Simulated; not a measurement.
**C2H5NSi: molecular dynamics (part 1 of 5)**

System: C2H5NSi.
Method: RKS r2SCAN/def2-SVP.

It belongs to a series of runs on one base structure; here: dynamics from the highest image of the converged band. Figures and captions count atoms from 1; the log counts them from 0 in places.

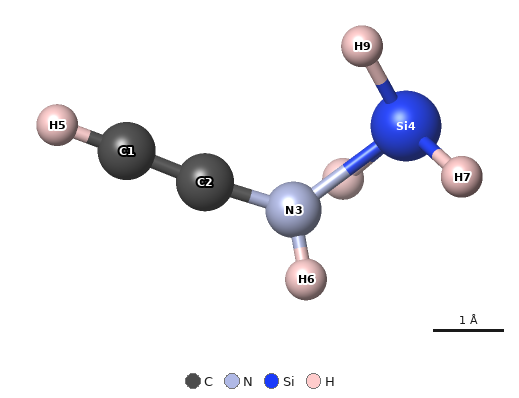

Figure 1. The structure as given in the input (ball-and-stick view, seen at a tilt; atoms are numbered from 1 in the order of the input). Bond lengths as drawn: C–C 1.22 Å, C–H 1.07 Å, C–N 1.34 Å, H–N 1.02 Å, H–Si 1.50 to 1.65 Å and N–Si 2.02 Å.

Input file
```yaml
crystal:
  periodic: [false, false, false]
  atoms:
    - { symbol: C, position_ang: [-0.65998, 1.104662, -1.877257] }
    - { symbol: C, position_ang: [-0.170196, 0.845888, -0.792046] }
    - { symbol: "N", position_ang: [0.279901, 0.491897, 0.423173] }
    - { symbol: Si, position_ang: [0.053038, -1.3317, 1.261852] }
    - { symbol: H, position_ang: [-1.058947, 1.341369, -2.844608] }
    - { symbol: H, position_ang: [1.000048, 1.08792, 0.833907] }
    - { symbol: H, position_ang: [1.492547, -1.665138, 1.557821] }
    - { symbol: H, position_ang: [-0.576539, 0.182753, 1.403054] }
    - { symbol: H, position_ang: [-0.271469, -2.103952, 0.017005] }
basis:
  gaussian: { orbitals: def2-SVP }
hamiltonian:
  xc: r2scan
md:
  timestep: 0.5
  n_steps: 200
  ensemble: nve
  temperature: 300.0
  initial_velocities: maxwell_boltzmann
  seed: 10544
```

Command:
```bash
dft run input.yaml --threads 2 --pin off --max-ram 3072MiB --backend cpu --events-out ev --progress --plain --runs-dir out
```

What the program printed
```
Engine: dft, x86_64-unknown-linux-gnu
Functional definition: r2SCAN
  parameter k0 = 0.174
  parameter k1 = 0.065
  parameter a1 = 4.9479
  exchange = r2scan_x(k0 = k0, k1 = k1, a1 = a1)
  correlation = r2scan_c
974 factors; their error is unknown
mean field evaluation 1: about -11503.2583 eV, gradient 5.1e1 eV
mean field evaluation 2: about -11485.6749 eV, gradient 8.7e1 eV
mean field evaluation 4: about -11509.8900 eV, gradient 7.7e0 eV
mean field evaluation 8: about -11510.0880 eV, gradient 8.3e-2 eV
mean field evaluation 16: about -11510.0321 eV, gradient 3.9e-5 eV
mean field -11510.03206530 eV, -422.9858766199 hartree, gradient 3.9e-5 eV, S^2 0.000000; 0 other end points of the search recorded, 0 dependent functions left out
the calculation of the forces begins
reference -11510.03207482 eV, -422.9858769698 hartree; 19, 19 occupied and 66, 66 virtual orbitals, 974 factors
md step     0: t =     0.00 fs  T =   300.0 K  F+E_penalty+E_count = -11510.03206530 eV  E_kin = 0.271446 eV  conserved = -11509.76061930 eV  (28 SCF iters)
these checks for a lower state are left out or cut short: starts, cluster_reference, orbital_swaps, neighbouring_geometries, increment
974 factors; their error is unknown
mean field -11510.02368068 eV, -422.9855684908 hartree, gradient 1.3e-5 eV, S^2 0.000000; 0 other end points of the search recorded, 0 dependent functions left out
the calculation of the forces begins
reference -11510.02369022 eV, -422.9855688411 hartree; 19, 19 occupied and 66, 66 virtual orbitals, 974 factors
md step     1: t =     0.50 fs  T =   290.8 K  F+E_penalty+E_count = -11510.02368068 eV  E_kin = 0.263154 eV  conserved = -11509.76052670 eV  (32 SCF iters)
[... from here on the SCF iterations and repeated set-up lines of each step are left out, up to the last step ...]
md step     2: t =     1.00 fs  T =   266.2 K  F+E_penalty+E_count = -11510.00094217 eV  E_kin = 0.240904 eV  conserved = -11509.76003771 eV  (32 SCF iters)
md step     3: t =     1.50 fs  T =   234.8 K  F+E_penalty+E_count = -11509.97178208 eV  E_kin = 0.212446 eV  conserved = -11509.75933615 eV  (32 SCF iters)
md step     4: t =     2.00 fs  T =   208.1 K  F+E_penalty+E_count = -11509.94713713 eV  E_kin = 0.188338 eV  conserved = -11509.75879899 eV  (32 SCF iters)
md step     5: t =     2.50 fs  T =   195.1 K  F+E_penalty+E_count = -11509.93524600 eV  E_kin = 0.176495 eV  conserved = -11509.75875105 eV  (32 SCF iters)
md step     6: t =     3.00 fs  T =   196.4 K  F+E_penalty+E_count = -11509.93687743 eV  E_kin = 0.177686 eV  conserved = -11509.75919166 eV  (32 SCF iters)
md step     7: t =     3.50 fs  T =   205.0 K  F+E_penalty+E_count = -11509.94533017 eV  E_kin = 0.185531 eV  conserved = -11509.75979932 eV  (32 SCF iters)
md step     8: t =     4.00 fs  T =   211.1 K  F+E_penalty+E_count = -11509.95117103 eV  E_kin = 0.190968 eV  conserved = -11509.76020269 eV  (32 SCF iters)
md step     9: t =     4.50 fs  T =   207.3 K  F+E_penalty+E_count = -11509.94784291 eV  E_kin = 0.187613 eV  conserved = -11509.76023016 eV  (32 SCF iters)
md step    10: t =     5.00 fs  T =   192.9 K  F+E_penalty+E_count = -11509.93445434 eV  E_kin = 0.174512 eV  conserved = -11509.75994245 eV  (32 SCF iters)
md step    11: t =     5.50 fs  T =   171.9 K  F+E_penalty+E_count = -11509.91507592 eV  E_kin = 0.155560 eV  conserved = -11509.75951620 eV  (32 SCF iters)
md step    12: t =     6.00 fs  T =   151.4 K  F+E_penalty+E_count = -11509.89612987 eV  E_kin = 0.137005 eV  conserved = -11509.75912511 eV  (32 SCF iters)
md step    13: t =     6.50 fs  T =   137.9 K  F+E_penalty+E_count = -11509.88366416 eV  E_kin = 0.124779 eV  conserved = -11509.75888530 eV  (32 SCF iters)
md step    14: t =     7.00 fs  T =   135.5 K  F+E_penalty+E_count = -11509.88145421 eV  E_kin = 0.122607 eV  conserved = -11509.75884712 eV  (32 SCF iters)
md step    15: t =     7.50 fs  T =   144.9 K  F+E_penalty+E_count = -11509.89012753 eV  E_kin = 0.131120 eV  conserved = -11509.75900740 eV  (32 SCF iters)
md step    16: t =     8.00 fs  T =   163.4 K  F+E_penalty+E_count = -11509.90717082 eV  E_kin = 0.147849 eV  conserved = -11509.75932209 eV  (32 SCF iters)
md step    17: t =     8.50 fs  T =   185.6 K  F+E_penalty+E_count = -11509.92765588 eV  E_kin = 0.167949 eV  conserved = -11509.75970719 eV  (28 SCF iters)
md step    18: t =     9.00 fs  T =   205.1 K  F+E_penalty+E_count = -11509.94563006 eV  E_kin = 0.185588 eV  conserved = -11509.76004228 eV  (32 SCF iters)
md step    19: t =     9.50 fs  T =   216.5 K  F+E_penalty+E_count = -11509.95610235 eV  E_kin = 0.195923 eV  conserved = -11509.76017950 eV  (32 SCF iters)
md step    20: t =    10.00 fs  T =   218.1 K  F+E_penalty+E_count = -11509.95734194 eV  E_kin = 0.197341 eV  conserved = -11509.76000083 eV  (32 SCF iters)
md step    21: t =    10.50 fs  T =   213.4 K  F+E_penalty+E_count = -11509.95260989 eV  E_kin = 0.193102 eV  conserved = -11509.75950837 eV  (31 SCF iters)
md step    22: t =    11.00 fs  T =   211.1 K  F+E_penalty+E_count = -11509.94995115 eV  E_kin = 0.191051 eV  conserved = -11509.75890047 eV  (31 SCF iters)
md step    23: t =    11.50 fs  T =   221.6 K  F+E_penalty+E_count = -11509.95904725 eV  E_kin = 0.200527 eV  conserved = -11509.75852056 eV  (31 SCF iters)
md step    24: t =    12.00 fs  T =   251.3 K  F+E_penalty+E_count = -11509.98603826 eV  E_kin = 0.227393 eV  conserved = -11509.75864555 eV  (32 SCF iters)
md step    25: t =    12.50 fs  T =   298.6 K  F+E_penalty+E_count = -11510.02945991 eV  E_kin = 0.270192 eV  conserved = -11509.75926787 eV  (31 SCF iters)
md step    26: t =    13.00 fs  T =   354.0 K  F+E_penalty+E_count = -11510.08039868 eV  E_kin = 0.320309 eV  conserved = -11509.76009005 eV  (31 SCF iters)
md step    27: t =    13.50 fs  T =   404.8 K  F+E_penalty+E_count = -11510.12695558 eV  E_kin = 0.366236 eV  conserved = -11509.76071986 eV  (31 SCF iters)
md step    28: t =    14.00 fs  T =   441.3 K  F+E_penalty+E_count = -11510.16017895 eV  E_kin = 0.399306 eV  conserved = -11509.76087319 eV  (31 SCF iters)
md step    29: t =    14.50 fs  T =   461.9 K  F+E_penalty+E_count = -11510.17838737 eV  E_kin = 0.417918 eV  conserved = -11509.76046959 eV  (31 SCF iters)
md step    30: t =    15.00 fs  T =   473.7 K  F+E_penalty+E_count = -11510.18828278 eV  E_kin = 0.428615 eV  conserved = -11509.75966799 eV  (31 SCF iters)
md step    31: t =    15.50 fs  T =   490.1 K  F+E_penalty+E_count = -11510.20230276 eV  E_kin = 0.443436 eV  conserved = -11509.75886676 eV  (31 SCF iters)
md step    32: t =    16.00 fs  T =   523.9 K  F+E_penalty+E_count = -11510.23254097 eV  E_kin = 0.473999 eV  conserved = -11509.75854187 eV  (31 SCF iters)
md step    33: t =    16.50 fs  T =   580.1 K  F+E_penalty+E_count = -11510.28383235 eV  E_kin = 0.524906 eV  conserved = -11509.75892655 eV  (31 SCF iters)
md step    34: t =    17.00 fs  T =   652.8 K  F+E_penalty+E_count = -11510.35052049 eV  E_kin = 0.590696 eV  conserved = -11509.75982450 eV  (31 SCF iters)
md step    35: t =    17.50 fs  T =   727.9 K  F+E_penalty+E_count = -11510.41936417 eV  E_kin = 0.658575 eV  conserved = -11509.76078883 eV  (28 SCF iters)
md step    36: t =    18.00 fs  T =   789.8 K  F+E_penalty+E_count = -11510.47607504 eV  E_kin = 0.714618 eV  conserved = -11509.76145654 eV  (31 SCF iters)
md step    37: t =    18.50 fs  T =   827.9 K  F+E_penalty+E_count = -11510.51082715 eV  E_kin = 0.749137 eV  conserved = -11509.76168978 eV  (31 SCF iters)
md step    38: t =    19.00 fs  T =   838.9 K  F+E_penalty+E_count = -11510.52058113 eV  E_kin = 0.759084 eV  conserved = -11509.76149671 eV  (31 SCF iters)
md step    39: t =    19.50 fs  T =   826.9 K  F+E_penalty+E_count = -11510.50915585 eV  E_kin = 0.748232 eV  conserved = -11509.76092408 eV  (31 SCF iters)
md step    40: t =    20.00 fs  T =   802.8 K  F+E_penalty+E_count = -11510.48643554 eV  E_kin = 0.726365 eV  conserved = -11509.76007089 eV  (30 SCF iters)
md step    41: t =    20.50 fs  T =   781.8 K  F+E_penalty+E_count = -11510.46655812 eV  E_kin = 0.707385 eV  conserved = -11509.75917344 eV  (31 SCF iters)
md step    42: t =    21.00 fs  T =   779.6 K  F+E_penalty+E_count = -11510.46400143 eV  E_kin = 0.705398 eV  conserved = -11509.75860382 eV  (31 SCF iters)
md step    43: t =    21.50 fs  T =   805.8 K  F+E_penalty+E_count = -11510.48782513 eV  E_kin = 0.729148 eV  conserved = -11509.75867708 eV  (31 SCF iters)
md step    44: t =    22.00 fs  T =   859.3 K  F+E_penalty+E_count = -11510.53694998 eV  E_kin = 0.777539 eV  conserved = -11509.75941118 eV  (31 SCF iters)
md step    45: t =    22.50 fs  T =   927.7 K  F+E_penalty+E_count = -11510.59989939 eV  E_kin = 0.839405 eV  conserved = -11509.76049469 eV  (31 SCF iters)
md step    46: t =    23.00 fs  T =   992.4 K  F+E_penalty+E_count = -11510.65946126 eV  E_kin = 0.897965 eV  conserved = -11509.76149585 eV  (30 SCF iters)
md step    47: t =    23.50 fs  T =  1035.8 K  F+E_penalty+E_count = -11510.69931358 eV  E_kin = 0.937234 eV  conserved = -11509.76207925 eV  (31 SCF iters)
md step    48: t =    24.00 fs  T =  1047.0 K  F+E_penalty+E_count = -11510.70938072 eV  E_kin = 0.947310 eV  conserved = -11509.76207044 eV  (30 SCF iters)
md step    49: t =    24.50 fs  T =  1024.8 K  F+E_penalty+E_count = -11510.68872789 eV  E_kin = 0.927283 eV  conserved = -11509.76144473 eV  (31 SCF iters)
md step    50: t =    25.00 fs  T =   978.7 K  F+E_penalty+E_count = -11510.64595646 eV  E_kin = 0.885587 eV  conserved = -11509.76036964 eV  (30 SCF iters)
md step    51: t =    25.50 fs  T =   925.4 K  F+E_penalty+E_count = -11510.59655407 eV  E_kin = 0.837304 eV  conserved = -11509.75924992 eV  (31 SCF iters)
md step    52: t =    26.00 fs  T =   882.2 K  F+E_penalty+E_count = -11510.55681390 eV  E_kin = 0.798226 eV  conserved = -11509.75858835 eV  (31 SCF iters)
md step    53: t =    26.50 fs  T =   859.6 K  F+E_penalty+E_count = -11510.53647093 eV  E_kin = 0.777809 eV  conserved = -11509.75866216 eV  (31 SCF iters)
md step    54: t =    27.00 fs  T =   856.9 K  F+E_penalty+E_count = -11510.53461739 eV  E_kin = 0.775296 eV  conserved = -11509.75932159 eV  (28 SCF iters)
md step    55: t =    27.50 fs  T =   863.7 K  F+E_penalty+E_count = -11510.54167948 eV  E_kin = 0.781527 eV  conserved = -11509.76015250 eV  (31 SCF iters)
md step    56: t =    28.00 fs  T =   867.1 K  F+E_penalty+E_count = -11510.54534390 eV  E_kin = 0.784554 eV  conserved = -11509.76078990 eV  (30 SCF iters)
md step    57: t =    28.50 fs  T =   856.6 K  F+E_penalty+E_count = -11510.53611039 eV  E_kin = 0.775057 eV  conserved = -11509.76105313 eV  (30 SCF iters)
md step    58: t =    29.00 fs  T =   828.2 K  F+E_penalty+E_count = -11510.51030644 eV  E_kin = 0.749413 eV  conserved = -11509.76089336 eV  (31 SCF iters)
md step    59: t =    29.50 fs  T =   785.4 K  F+E_penalty+E_count = -11510.47100903 eV  E_kin = 0.710671 eV  conserved = -11509.76033773 eV  (31 SCF iters)
md step    60: t =    30.00 fs  T =   738.2 K  F+E_penalty+E_count = -11510.42751600 eV  E_kin = 0.667982 eV  conserved = -11509.75953398 eV  (31 SCF iters)
md step    61: t =    30.50 fs  T =   700.7 K  F+E_penalty+E_count = -11510.39279679 eV  E_kin = 0.633994 eV  conserved = -11509.75880267 eV  (31 SCF iters)
md step    62: t =    31.00 fs  T =   685.1 K  F+E_penalty+E_count = -11510.37841264 eV  E_kin = 0.619880 eV  conserved = -11509.75853273 eV  (31 SCF iters)
md step    63: t =    31.50 fs  T =   695.9 K  F+E_penalty+E_count = -11510.38863000 eV  E_kin = 0.629705 eV  conserved = -11509.75892477 eV  (31 SCF iters)
md step    64: t =    32.00 fs  T =   726.8 K  F+E_penalty+E_count = -11510.41747295 eV  E_kin = 0.657652 eV  conserved = -11509.75982144 eV  (31 SCF iters)
md step    65: t =    32.50 fs  T =   762.9 K  F+E_penalty+E_count = -11510.45108621 eV  E_kin = 0.690262 eV  conserved = -11509.76082401 eV  (31 SCF iters)
md step    66: t =    33.00 fs  T =   787.2 K  F+E_penalty+E_count = -11510.47378538 eV  E_kin = 0.712235 eV  conserved = -11509.76155031 eV  (31 SCF iters)
md step    67: t =    33.50 fs  T =   787.2 K  F+E_penalty+E_count = -11510.47407777 eV  E_kin = 0.712305 eV  conserved = -11509.76177248 eV  (31 SCF iters)
md step    68: t =    34.00 fs  T =   759.3 K  F+E_penalty+E_count = -11510.44842043 eV  E_kin = 0.687013 eV  conserved = -11509.76140717 eV  (31 SCF iters)
md step    69: t =    34.50 fs  T =   709.6 K  F+E_penalty+E_count = -11510.40257180 eV  E_kin = 0.642060 eV  conserved = -11509.76051136 eV  (30 SCF iters)
md step    70: t =    35.00 fs  T =   653.2 K  F+E_penalty+E_count = -11510.35044408 eV  E_kin = 0.591071 eV  conserved = -11509.75937308 eV  (31 SCF iters)
md step    71: t =    35.50 fs  T =   608.8 K  F+E_penalty+E_count = -11510.30937663 eV  E_kin = 0.550858 eV  conserved = -11509.75851870 eV  (31 SCF iters)
md step    72: t =    36.00 fs  T =   589.8 K  F+E_penalty+E_count = -11510.29213307 eV  E_kin = 0.533703 eV  conserved = -11509.75842965 eV  (31 SCF iters)
md step    73: t =    36.50 fs  T =   597.6 K  F+E_penalty+E_count = -11510.29986492 eV  E_kin = 0.540720 eV  conserved = -11509.75914462 eV  (28 SCF iters)
md step    74: t =    37.00 fs  T =   620.4 K  F+E_penalty+E_count = -11510.32159344 eV  E_kin = 0.561382 eV  conserved = -11509.76021140 eV  (32 SCF iters)
md step    75: t =    37.50 fs  T =   640.8 K  F+E_penalty+E_count = -11510.34084101 eV  E_kin = 0.579776 eV  conserved = -11509.76106476 eV  (32 SCF iters)
md step    76: t =    38.00 fs  T =   644.1 K  F+E_penalty+E_count = -11510.34416282 eV  E_kin = 0.582784 eV  conserved = -11509.76137847 eV  (31 SCF iters)
md step    77: t =    38.50 fs  T =   624.8 K  F+E_penalty+E_count = -11510.32640821 eV  E_kin = 0.565297 eV  conserved = -11509.76111075 eV  (32 SCF iters)
md step    78: t =    39.00 fs  T =   587.2 K  F+E_penalty+E_count = -11510.29167590 eV  E_kin = 0.531285 eV  conserved = -11509.76039048 eV  (32 SCF iters)
md step    79: t =    39.50 fs  T =   543.6 K  F+E_penalty+E_count = -11510.25135026 eV  E_kin = 0.491891 eV  conserved = -11509.75945961 eV  (32 SCF iters)
md step    80: t =    40.00 fs  T =   510.0 K  F+E_penalty+E_count = -11510.22012844 eV  E_kin = 0.461459 eV  conserved = -11509.75866948 eV  (32 SCF iters)
md step    81: t =    40.50 fs  T =   499.6 K  F+E_penalty+E_count = -11510.21042071 eV  E_kin = 0.452040 eV  conserved = -11509.75838064 eV  (32 SCF iters)
md step    82: t =    41.00 fs  T =   517.3 K  F+E_penalty+E_count = -11510.22679047 eV  E_kin = 0.468027 eV  conserved = -11509.75876320 eV  (32 SCF iters)
md step    83: t =    41.50 fs  T =   556.7 K  F+E_penalty+E_count = -11510.26338183 eV  E_kin = 0.503706 eV  conserved = -11509.75967583 eV  (32 SCF iters)
md step    84: t =    42.00 fs  T =   602.7 K  F+E_penalty+E_count = -11510.30607386 eV  E_kin = 0.545318 eV  conserved = -11509.76075605 eV  (32 SCF iters)
md step    85: t =    42.50 fs  T =   637.1 K  F+E_penalty+E_count = -11510.33807516 eV  E_kin = 0.576456 eV  conserved = -11509.76161950 eV  (31 SCF iters)
md step    86: t =    43.00 fs  T =   645.5 K  F+E_penalty+E_count = -11510.34604657 eV  E_kin = 0.584071 eV  conserved = -11509.76197546 eV  (32 SCF iters)
md step    87: t =    43.50 fs  T =   622.5 K  F+E_penalty+E_count = -11510.32485318 eV  E_kin = 0.563210 eV  conserved = -11509.76164363 eV  (32 SCF iters)
md step    88: t =    44.00 fs  T =   574.4 K  F+E_penalty+E_count = -11510.28032053 eV  E_kin = 0.519688 eV  conserved = -11509.76063211 eV  (32 SCF iters)
md step    89: t =    44.50 fs  T =   518.8 K  F+E_penalty+E_count = -11510.22869224 eV  E_kin = 0.469390 eV  conserved = -11509.75930179 eV  (32 SCF iters)
md step    90: t =    45.00 fs  T =   477.8 K  F+E_penalty+E_count = -11510.19064737 eV  E_kin = 0.432295 eV  conserved = -11509.75835252 eV  (32 SCF iters)
md step    91: t =    45.50 fs  T =   466.7 K  F+E_penalty+E_count = -11510.18064037 eV  E_kin = 0.422265 eV  conserved = -11509.75837548 eV  (30 SCF iters)
md step    92: t =    46.00 fs  T =   485.1 K  F+E_penalty+E_count = -11510.19823229 eV  E_kin = 0.438908 eV  conserved = -11509.75932415 eV  (32 SCF iters)
md step    93: t =    46.50 fs  T =   517.5 K  F+E_penalty+E_count = -11510.22878762 eV  E_kin = 0.468221 eV  conserved = -11509.76056692 eV  (32 SCF iters)
md step    94: t =    47.00 fs  T =   543.0 K  F+E_penalty+E_count = -11510.25278106 eV  E_kin = 0.491327 eV  conserved = -11509.76145404 eV  (32 SCF iters)
md step    95: t =    47.50 fs  T =   546.1 K  F+E_penalty+E_count = -11510.25578983 eV  E_kin = 0.494093 eV  conserved = -11509.76169699 eV  (32 SCF iters)
md step    96: t =    48.00 fs  T =   521.7 K  F+E_penalty+E_count = -11510.23339930 eV  E_kin = 0.472078 eV  conserved = -11509.76132108 eV  (32 SCF iters)
md step    97: t =    48.50 fs  T =   476.0 K  F+E_penalty+E_count = -11510.19121030 eV  E_kin = 0.430725 eV  conserved = -11509.76048580 eV  (32 SCF iters)
md step    98: t =    49.00 fs  T =   423.2 K  F+E_penalty+E_count = -11510.14233388 eV  E_kin = 0.382899 eV  conserved = -11509.75943472 eV  (31 SCF iters)
md step    99: t =    49.50 fs  T =   381.0 K  F+E_penalty+E_count = -11510.10328669 eV  E_kin = 0.344759 eV  conserved = -11509.75852723 eV  (32 SCF iters)
md step   100: t =    50.00 fs  T =   364.7 K  F+E_penalty+E_count = -11510.08818535 eV  E_kin = 0.330024 eV  conserved = -11509.75816185 eV  (31 SCF iters)
md step   101: t =    50.50 fs  T =   380.3 K  F+E_penalty+E_count = -11510.10261793 eV  E_kin = 0.344067 eV  conserved = -11509.75855092 eV  (32 SCF iters)
md step   102: t =    51.00 fs  T =   421.0 K  F+E_penalty+E_count = -11510.14050687 eV  E_kin = 0.380959 eV  conserved = -11509.75954758 eV  (32 SCF iters)
md step   103: t =    51.50 fs  T =   470.4 K  F+E_penalty+E_count = -11510.18638449 eV  E_kin = 0.425659 eV  conserved = -11509.76072587 eV  (32 SCF iters)
md step   104: t =    52.00 fs  T =   508.8 K  F+E_penalty+E_count = -11510.22194721 eV  E_kin = 0.460330 eV  conserved = -11509.76161721 eV  (32 SCF iters)
md step   105: t =    52.50 fs  T =   521.2 K  F+E_penalty+E_count = -11510.23345118 eV  E_kin = 0.471578 eV  conserved = -11509.76187328 eV  (32 SCF iters)
md step   106: t =    53.00 fs  T =   503.9 K  F+E_penalty+E_count = -11510.21730141 eV  E_kin = 0.455972 eV  conserved = -11509.76132917 eV  (32 SCF iters)
md step   107: t =    53.50 fs  T =   466.8 K  F+E_penalty+E_count = -11510.18251990 eV  E_kin = 0.422415 eV  conserved = -11509.76010503 eV  (32 SCF iters)
md step   108: t =    54.00 fs  T =   430.8 K  F+E_penalty+E_count = -11510.14847858 eV  E_kin = 0.389755 eV  conserved = -11509.75872404 eV  (32 SCF iters)
md step   109: t =    54.50 fs  T =   418.5 K  F+E_penalty+E_count = -11510.13657488 eV  E_kin = 0.378630 eV  conserved = -11509.75794503 eV  (32 SCF iters)
md step   110: t =    55.00 fs  T =   442.7 K  F+E_penalty+E_count = -11510.15880347 eV  E_kin = 0.400592 eV  conserved = -11509.75821120 eV  (29 SCF iters)
md step   111: t =    55.50 fs  T =   499.5 K  F+E_penalty+E_count = -11510.21118344 eV  E_kin = 0.451916 eV  conserved = -11509.75926740 eV  (31 SCF iters)
md step   112: t =    56.00 fs  T =   571.3 K  F+E_penalty+E_count = -11510.27736570 eV  E_kin = 0.516920 eV  conserved = -11509.76044557 eV  (31 SCF iters)
md step   113: t =    56.50 fs  T =   638.0 K  F+E_penalty+E_count = -11510.33851827 eV  E_kin = 0.577285 eV  conserved = -11509.76123313 eV  (31 SCF iters)
```

The r2SCAN/def2-SVP dynamics run behind this (9 atoms in its input) took 2.2 min of wall time on 2 threads of AMD EPYC 9R45 (Zen 5), with a peak memory of 0.14 GiB. The host was shared, and the program was a development build.
